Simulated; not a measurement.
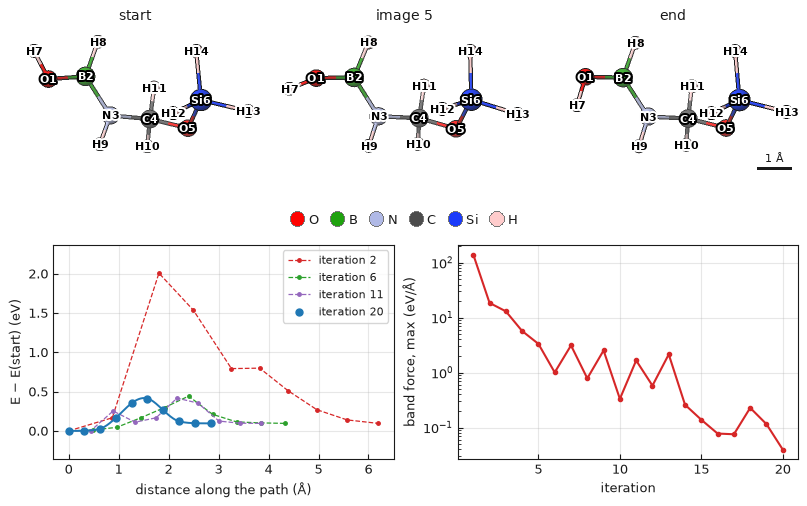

NEB run on CH$_{8}$BNO$_{2}$Si. Images are numbered from 0 (start) to 9 (end). The plot follows the band through its iterations. A ball-and-stick model, seen from a free direction.

Method: RKS PBE0-D4/def2-SVP. Settings: 8 movable images; no climbing image; force threshold 0.05 eV/Å; iteration limit 32; starting path through a guess of the saddle point.

Did the band converge, and can the barrier be trusted?

Answer. The run is converged, with reservations. The band converged in 20 iterations. The largest component of the band force went from 140 to 0.04 eV/Å. No image climbed, so unless symmetry puts the highest image on the saddle point, the true maximum along this path can be higher. The first iteration put the highest image at 19.14 eV. Forward barrier 0.41 eV, backward barrier 0.32 eV, with image 5 at the top; the reaction energy is +0.10 eV.

Run time: the PBE0-D4/def2-SVP path search behind this (14 atoms in its input) took 11 min on 2 threads of Arm Neoverse V1, with a peak memory of 0.32 GiB. The host was shared with other jobs. The program was a development build.
